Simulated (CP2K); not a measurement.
# Inner-shell spectrum of 1,4-cyclohexadiene

Aim: the absorption lines of gas-phase 1,4-cyclohexadiene (C K edge), atom by atom, and how they depend on functional, basis and the core-level correction.

Program: CP2K 2026.2. Level of theory: linear-response TDDFT with core-valence separation, all-electron GAPW. Results are calculated unless marked as measured.

### 1. Set-up

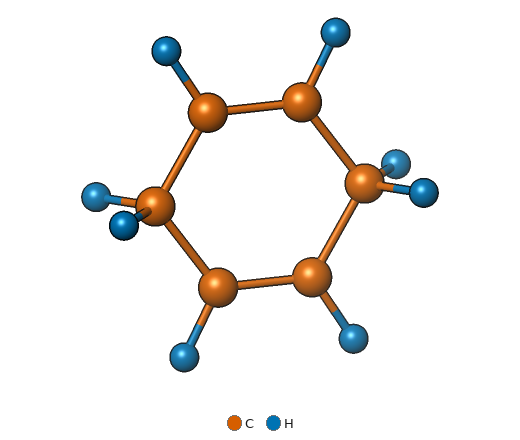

The starting structure, seen tilted (carbon orange, hydrogen blue).

Bond lengths: C1–C2 1.504 Å, C2–C3 1.343 Å, C3–C4 1.504 Å, C4–C5 1.504 Å, C1–C6 1.504 Å, C5–C6 1.343 Å, C1–H7 1.096 Å, C1–H8 1.096 Å, C2–H9 1.086 Å, C3–H10 1.086 Å, C4–H11 1.096 Å, C4–H12 1.096 Å, C5–H13 1.086 Å, C6–H14 1.086 Å. Angles: C1–C2–C3 123.2°, C1–C2–H9 117.0°, C3–C2–H9 119.7°, C2–C1–C6 113.5°, C2–C1–H7 108.9°, C2–C1–H8 108.9°, C6–C1–H7 108.9°, C6–C1–H8 108.9°, H7–C1–H8 107.6°, C2–C3–C4 123.2°, C2–C3–H10 119.7°, C4–C3–H10 117.0°, C3–C4–C5 113.5°, C3–C4–H11 108.9°.

### 2. Geometry

The start structure is a rough guess, built from the bonding pattern.

File run.inp:

```
&GLOBAL
  PROJECT mol
  RUN_TYPE GEO_OPT
  PRINT_LEVEL LOW
  PREFERRED_DIAG_LIBRARY SCALAPACK
&END GLOBAL
&MOTION
  &GEO_OPT
    OPTIMIZER BFGS
    MAX_ITER 60
    MAX_FORCE 6.0E-4
    MAX_DR 6.0E-3
    RMS_DR 3.0E-3
  &END GEO_OPT
&END MOTION
&FORCE_EVAL
  &DFT
    BASIS_SET_FILE_NAME BASIS_MOLOPT_UZH
    POTENTIAL_FILE_NAME POTENTIAL_UZH
    CHARGE 0
    &MGRID
      CUTOFF 320
      REL_CUTOFF 40
    &END MGRID
    &SCF
      EPS_SCF 1.0E-6
      MAX_SCF 60
    &END SCF
    &XC
      &XC_FUNCTIONAL PBE
      &END XC_FUNCTIONAL
    &END XC
  &END DFT
  &SUBSYS
    &CELL
      ABC 12 12 12
      PERIODIC XYZ
    &END CELL
    &TOPOLOGY
      &CENTER_COORDINATES
      &END CENTER_COORDINATES
    &END TOPOLOGY
    &COORD
      C     1.491800    0.109900    0.012100
      C     0.746700   -1.061000    0.590700
      C    -0.592700   -1.159700    0.579800
      C    -1.491800   -0.109900   -0.012100
      C    -0.746700    1.061000   -0.590700
      C     0.592700    1.159700   -0.579800
      H     2.173600   -0.252600   -0.765300
      H     2.100400    0.567400    0.800100
      H     1.341500   -1.854600    1.034200
      H    -1.071800   -2.032400    1.014500
      H    -2.100400   -0.567400   -0.800100
      H    -2.173600    0.252600    0.765300
      H    -1.341500    1.854600   -1.034200
      H     1.071800    2.032400   -1.014500
    &END COORD
    &KIND C
      BASIS_SET TZV2P-MOLOPT-PBE-GTH-q4
      POTENTIAL GTH-PBE-q4
    &END KIND
    &KIND H
      BASIS_SET TZV2P-MOLOPT-PBE-GTH-q1
      POTENTIAL GTH-PBE-q1
    &END KIND
  &END SUBSYS
&END FORCE_EVAL
```

The run is started by

```bash
$ OMP_NUM_THREADS=2 cp2k.psmp -i run.inp -o run.out
```

Numbers of over 12 decimals in the logs are rounded to 6 here.

The log of the run:

```text
 [... set-up and first SCF ...]
    13 DIIS/Diag.  0.72E-06    0.7     0.00000089       -38.8478482191 -4.26E-13
  *** SCF run converged in    13 steps ***
  Electronic density on regular grids:        -32.0000000000        0.0000000000
  Core density on regular grids:               31.9999999975       -0.0000000025
  Total charge density on r-space grids:       -0.0000000025
  Total charge density g-space grids:          -0.0000000025
  Overlap energy of the core charge distribution:               4.03894e-06
[...]
Total charge density on r-space grids:       -0.0000000024
  Total charge density g-space grids:          -0.0000000024
  Overlap energy of the core charge distribution:               3.66698e-06
  Self energy of the core charge distribution:                -91.240725
  Core Hamiltonian energy:                                     28.992287
  Hartree energy:                                              36.700722
  Exchange-correlation energy:                                -13.301222
  Total energy:                                               -38.848934
 ENERGY| Total FORCE_EVAL ( QS ) energy [hartree]            -38.848934
```

Run time: 48 s. Hardware: 2 threads of Arm Neoverse V2, shared host; peak memory 0.99 GiB; 88 s of CPU time.

The optimisation converged. Bond lengths (Å): C1–C2 1.503, C1–C6 1.504, C2–C3 1.339, C3–C4 1.504, C4–C5 1.503, C5–C6 1.339, C–H 1.093 to 1.107.

### 3. C K edge, PBEh(45%), aug-cc-pVDZ

One atom of each bonding pattern is excited: C1 (bonded to 2 C and 2 H), counted 2 times and C2 (bonded to 2 C and H), counted 4 times.

File run.inp:

```
&GLOBAL
  PROJECT mol
  RUN_TYPE ENERGY
  PRINT_LEVEL LOW
  PREFERRED_DIAG_LIBRARY SCALAPACK
&END GLOBAL
&FORCE_EVAL
  &DFT
    BASIS_SET_FILE_NAME EMSL_BASIS_SETS
    POTENTIAL_FILE_NAME POTENTIAL
    AUTO_BASIS RI_XAS MEDIUM
    CHARGE 0
    &MGRID
      CUTOFF 300
      REL_CUTOFF 50
      NGRIDS 5
    &END MGRID
    &QS
      METHOD GAPW
    &END QS
    &POISSON
      PERIODIC NONE
      PSOLVER WAVELET
    &END POISSON
    &SCF
      SCF_GUESS ATOMIC
      EPS_SCF 1.0E-07
      MAX_SCF 60
    &END SCF
    &XC
      &XC_FUNCTIONAL
        &HYB_GGA_XC_PBEH
          _BETA 0.45
        &END HYB_GGA_XC_PBEH
      &END XC_FUNCTIONAL
      &HF
        FRACTION 0.45
        &MEMORY
          MAX_MEMORY 6000
        &END MEMORY
      &END HF
    &END XC
    &XAS_TDP
      &DONOR_STATES
        DEFINE_EXCITED BY_INDEX
        ATOM_LIST 1 2
        STATE_TYPES 1s 1s
        N_SEARCH 6
        LOCALIZE
      &END DONOR_STATES
      TAMM_DANCOFF T
      N_EXCITED 30
      GRID C 150 200
      &KERNEL
        RI_REGION 3
        &XC_FUNCTIONAL
          &HYB_GGA_XC_PBEH
            _BETA 0.45
          &END HYB_GGA_XC_PBEH
        &END XC_FUNCTIONAL
        &EXACT_EXCHANGE
          FRACTION 0.45
        &END EXACT_EXCHANGE
      &END KERNEL
    &END XAS_TDP
    &LOCALIZE
    &END LOCALIZE
  &END DFT
  &SUBSYS
    &CELL
      ABC 13 13 13
      PERIODIC NONE
    &END CELL
    &TOPOLOGY
      &CENTER_COORDINATES
      &END CENTER_COORDINATES
    &END TOPOLOGY
    &COORD
      C     1.495854    0.111522    0.012644
      C     0.745605   -1.056635    0.589237
      C    -0.589795   -1.156722    0.576789
      C    -1.495854   -0.111522   -0.012644
      C    -0.745605    1.056635   -0.589237
      C     0.589795    1.156722   -0.576789
      H     2.212346   -0.241531   -0.753520
      H     2.140008    0.565907    0.789404
      H     1.339855   -1.857301    1.035944
      H    -1.066407   -2.036323    1.015986
      H    -2.140008   -0.565907   -0.789404
      H    -2.212346    0.241531    0.753520
      H    -1.339855    1.857301   -1.035944
      H     1.066407    2.036323   -1.015986
    &END COORD
    &KIND C
      BASIS_SET aug-cc-pVDZ
      POTENTIAL ALL
    &END KIND
    &KIND H
      BASIS_SET aug-cc-pVDZ
      POTENTIAL ALL
    &END KIND
  &END SUBSYS
&END FORCE_EVAL
```

The log of the run:

```text
[banner, memory and clock lines left out]
 [... set-up lines ...]
 [... banner ...]
 TOTAL NUMBERS AND MAXIMUM NUMBERS
  Total number of            - Atomic kinds:                                   2
                             - Atoms:                                         14
                             - Shell sets:                                    88
                             - Shells:                                        94
                             - Primitive Cartesian functions:                158
                             - Cartesian basis functions:                    222
                             - Spherical basis functions:                    210
  Maximum angular momentum of the orbital basis functions:                     2
 SCF PARAMETERS         Density guess:                                    ATOMIC
                        max_scf:                                              60
                        max_scf_history:                                       0
                        max_diis:                                              4
                        eps_scf:                                        1.00E-07
                        eps_scf_history:                                0.00E+00
                        eps_diis:                                       1.00E-01
                        eps_eigval:                                     1.00E-05
                        level_shift [a.u.]:                             0.000000
                        Mixing method:                           DIRECT_P_MIXING
                        No outer SCF
 Extrapolation method: initial_guess
 Number of electrons:                                                         44
 Number of occupied orbitals:                                                 22
 Number of molecular orbitals:                                                22
 Number of orbital functions:                                                210
 Number of independent orbital functions:                                    210
 SCF WAVEFUNCTION OPTIMIZATION
  Step     Update method      Time    Convergence         Total energy    Change
     1 P_Mix/Diag. 0.40E+00   15.5     1.45124118      -235.0421270673 -2.35E+02
     2 P_Mix/Diag. 0.40E+00    2.9     0.88453918      -234.0542865398  9.88E-01
     3 P_Mix/Diag. 0.40E+00    2.9     0.54895077      -233.6152811796  4.39E-01
     4 P_Mix/Diag. 0.40E+00    2.9     0.33513677      -233.4109296401  2.04E-01
     5 P_Mix/Diag. 0.40E+00    2.9     0.20087594      -233.3102695998  1.01E-01
     6 P_Mix/Diag. 0.40E+00    2.9     0.11831667      -233.2580140744  5.23E-02
     7 P_Mix/Diag. 0.40E+00    2.9     0.06850335      -233.2296863043  2.83E-02
     8 DIIS/Diag.  0.16E-02    2.8     0.05745815      -233.2138186385  1.59E-02
     9 DIIS/Diag.  0.92E-04    2.8     0.00016565      -233.1917233365  2.21E-02
    10 DIIS/Diag.  0.13E-03    2.8     0.00039445      -233.1917232896  4.69E-08
    11 DIIS/Diag.  0.84E-04    2.8     0.00024237      -233.1917234043 -1.15E-07
    12 DIIS/Diag.  0.89E-05    2.9     0.00002184      -233.1917234297 -2.54E-08
    13 DIIS/Diag.  0.20E-05    2.8     0.00000656      -233.1917234300 -2.74E-10
    14 DIIS/Diag.  0.32E-06    2.8     0.00000071      -233.1917234300 -1.46E-11
    15 DIIS/Diag.  0.16E-06    2.8     0.00000026      -233.1917234300 -3.13E-13
    16 DIIS/Diag.  0.92E-07    2.8     0.00000005      -233.1917234300 -3.69E-13
  *** SCF run converged in    16 steps ***
  Electronic density on regular grids:        -32.7813435126       11.2186564874
  Core density on regular grids:               44.0000000000       -0.0000000000
  Hard and soft densities (Lebedev):         -247.5445878635     -236.3259310265
  Total Rho_soft + Rho1_hard - Rho1_soft      -44.0000003497
  Total charge density (r-space):              -0.0000003497
  Total Rho_soft + Rho0_soft (g-space):        -0.0000004133
  Overlap energy of the core charge distribution:               1.42261e-05
  Self energy of the core charge distribution:               -185.960271
  Core Hamiltonian energy:                                    -40.139447
  Hartree energy:                                              75.986409
  Exchange-correlation energy:                                 -8.154468
  Hartree-Fock Exchange energy:                               -15.266210
  GAPW| Exc from hard and soft atomic rho1:                   -11.849930
  GAPW| local Eh = 1 center integrals:                        -47.807821
  Total energy:                                              -233.191723
  !===========================================================================!
  !                              XAS TDP                                      !
  !    Starting TDDFPT driven X-rays absorption spectroscopy calculations     !
  !===========================================================================!
  # Create and initialize the XAS_TDP environment
 LOCALIZE| The spread relative to a set of orbitals is computed
 LOCALIZE| Orbitals to be localized: Those with index between          1 and        6
 LOCALIZE| Spread defined by the Berry phase operator
 LOCALIZE| Optimal unitary transformation generated by Jacobi algorithm
  XAS_TDP| Reference calculation: Restricted Closed-Shell Kohn-Sham
  XAS_TDP| Tamm-Dancoff Approximation (TDA): On
  XAS_TDP| Transition Dipole Representation: VELOCITY
  XAS_TDP| EPS_PGF_XAS: 1.0E-05 (= EPS_PGF_ORB)
  XAS_TDP| EPS_FILTER: 1.0E-10
  XAS_TDP| Radial Grid(s) Info: Kind,  na,  nr
                                   C, 150, 200
  XAS_TDP| RI Region's Radius:  3.00 Ang
  XAS_TDP| XC Kernel Functional(s) used for the kernel:
 [... set-up lines ...]
  XAS_TDP| Exact Exchange Kernel: Yes
  EXACT_EXCHANGE| Scale: 0.450
  EXACT_EXCHANGE| Potential : Coulomb
  EXACT_EXCHANGE| EPS_SCREENING: 1.0E-08
  XAS_TDP| Overlap matrix occupation:  1.00
  # Localizing core orbitals for better identification
    Spread Functional     sum_in -w_i ln(|z_in|^2)    sum_in w_i(1-|z_in|^2)
                          sum_in w_i(1-|z_in|^2)/n
    Initial Spread (Berry) :                48.1984822578       40.8571616878
                                             6.8095269480
    Localization by iterative Jacobi rotation
    Localization  for spin   1 converged in      4 iterations
    Spread Functional     sum_in -w_i ln(|z_in|^2)    sum_in w_i(1-|z_in|^2)
                          sum_in w_i(1-|z_in|^2)/n
    Total Spread (Berry) :                   0.5905699563        0.5899366630
                                             0.0983227772
  # Diagonalize localized MOs wrt the KS matrix in the subspace of each excited
    atom for better donor state identification.
  # Assign the relevant subset of the    6  lowest energy MOs to excited atoms
                    Associated    Associated        Distance to   MO spread (Ang^2)
  Spin  MO index    atom index     atom kind    MO center (Ang)   -w_i ln(|z_ij|^2)
     1         1             1             C          3.091E-06           2.756E-02
     1         6             2             C          7.737E-06           2.756E-02
  # Integrating the xc kernel on the atomic grids ...
      Excited atom, natoms in RI_REGION:
                 1                    9
                 2                   10
  # Computing the RI 3-center Coulomb integrals ...
  # Computing the RI 3-center Exchange integrals for batch    1(/   1) of 2 atoms of kind: C
  # Start of calculations for donor state of type 1s for atom   1 of kind C
    The following localized MO(s) have been associated with the donor state(s)
    based on the overlap with the components of a minimal STO basis:
                                             Spin   MO index     overlap(sum)
                                                1          1          0.98641
    The next best overlap for spin 1 is 0.00000 for MO with index    1
    Mulliken population analysis retricted to the associated MO(s) yields:
                                                  Spin  MO index     charge
                                                     1         1      0.986
    Calculations done:
    First singlet XAS excitation energy (eV):                283.935372
  # Start of calculations for donor state of type 1s for atom   2 of kind C
    The following localized MO(s) have been associated with the donor state(s)
    based on the overlap with the components of a minimal STO basis:
                                             Spin   MO index     overlap(sum)
                                                1          6          0.98052
    The next best overlap for spin 1 is 0.00000 for MO with index    1
    Mulliken population analysis retricted to the associated MO(s) yields:
                                                  Spin  MO index     charge
                                                     1         6      0.979
    Calculations done:
    First singlet XAS excitation energy (eV):                281.337346
  !===========================================================================!
  !     End of TDDFPT driven X-rays absorption spectroscopy calculations      !
  !===========================================================================!
 ENERGY| Total FORCE_EVAL ( QS ) energy [hartree]           -233.191723
```

Run time: 67 s. Hardware: 2 threads; peak memory 2.3 GiB.

210 basis functions. The leading line of an atom is its first one with 35 % of the strongest within 2.5 eV of its lowest line over the strength cut. The first lines with a strength over 0.0015, states within 0.01 eV together:

```csv
atom,energy (eV),states,"strength, one atom"
"C1 (bonded to 2 C and 2 H), 2 alike",283.97,1,0.0091
,284.37,1,0.0108
,284.96,1,0.0098
,285.15,1,0.0021
,285.74,1,0.0016
,286.00,1,0.0024
,286.63,1,0.0026
"C2 (bonded to 2 C and H), 4 alike",281.34,1,0.0528
,283.94,1,0.0090
,284.89,1,0.0039
,285.88,2,0.0023
,286.62,1,0.0029
,286.68,1,0.0077
,287.00,1,0.0037
```

On this uncorrected scale the thresholds (GW2X ionisation energy less its shift, from the run below) lie at C1 286.0 and C2 285.8 eV; lines above them are discretised continuum.

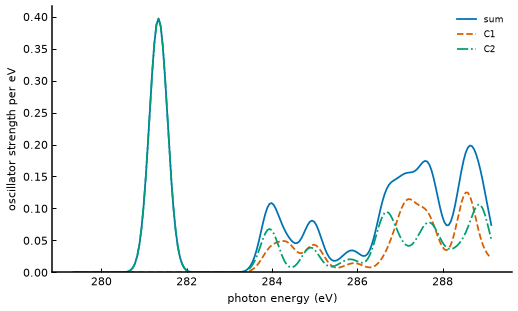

The C K spectrum of all atoms, Gaussian full width 0.5 eV.

### 4. GW2X correction, C K edge

Changed: GW2X switched on. The orbitals of the earlier run with this functional and basis are copied in, so most of the SCF is skipped.

run.inp: that of step 3 with these lines changed.

```diff
@@ -25,3 +25,3 @@
     &SCF
-      SCF_GUESS ATOMIC
+      SCF_GUESS RESTART
       EPS_SCF 1.0E-07
@@ -64,2 +64,4 @@
       &END KERNEL
+      &GW2X
+      &END GW2X
     &END XAS_TDP
```

The log of the run:

```text
 [... SCF ...]
 Total energy:                                              -233.191723
 [...]
  # Start of calculations for donor state of type 1s for atom   1 of kind C
    The following localized MO(s) have been associated with the donor state(s)
    based on the overlap with the components of a minimal STO basis:
                                             Spin   MO index     overlap(sum)
                                                1          1          0.98641
    The next best overlap for spin 1 is 0.00000 for MO with index    1
    Mulliken population analysis retricted to the associated MO(s) yields:
                                                  Spin  MO index     charge
                                                     1         1      0.986
    - GW2X correction for donor MO with spin  1 and MO index    1:
                             iteration                convergence (eV)
                                     1                       11.526237
                                     2                        1.523828
                                     3                        0.012240
                                     4                        0.000001
      Final GW2X shift for this donor MO (eV):   6.025738
    Calculations done:
    First singlet XAS excitation energy (eV):                289.961108
    Ionization potentials for XPS (GW2X):                    291.990711
  # Start of calculations for donor state of type 1s for atom   2 of kind C
    The following localized MO(s) have been associated with the donor state(s)
    based on the overlap with the components of a minimal STO basis:
                                             Spin   MO index     overlap(sum)
                                                1          6          0.98052
    The next best overlap for spin 1 is 0.00000 for MO with index    1
    Mulliken population analysis retricted to the associated MO(s) yields:
                                                  Spin  MO index     charge
                                                     1         6      0.979
    - GW2X correction for donor MO with spin  1 and MO index    6:
                             iteration                convergence (eV)
                                     1                       11.261932
                                     2                        1.911654
                                     3                        0.022652
                                     4                        0.000003
      Final GW2X shift for this donor MO (eV):   5.907199
    Calculations done:
    First singlet XAS excitation energy (eV):                287.244545
    Ionization potentials for XPS (GW2X):                    291.720472
  !===========================================================================!
  !     End of TDDFPT driven X-rays absorption spectroscopy calculations      !
  !===========================================================================!
 ENERGY| Total FORCE_EVAL ( QS ) energy [hartree]           -231.846026
```

Elapsed: 27 s, on 2 threads; peak memory 2.4 GiB; 50 s of CPU time.

The closing ENERGY line (-231.846 Ha) differs from the SCF total energy (-233.192 Ha); it is printed after the GW2X step and isn't used here.

Against PBEh(45%) in aug-cc-pVDZ, the leading lines move by +6.03 eV (C1, to 290.00) and +5.91 eV (C2, to 287.25).

```csv
atom,GW2X shift (eV),core ionisation energy (eV),leading line (eV),term value (eV)
C1,6.03,291.99,290.00,1.99
C2,5.91,291.72,287.25,4.47
```

(Continued in part 2 of 2.)

[Banner, clock and machine lines of the logs are left out without a mark of their own.]

[Logs are printed without paths, hosts, clocks, repeated set-up lines and the standing remarks that a program may print on its own settings, such as how far it seeks lower states.]

[Hosts, paths, dates, database ids (printed as entryN), source tags and the programs' standing remarks are cut or masked in the printed files.]
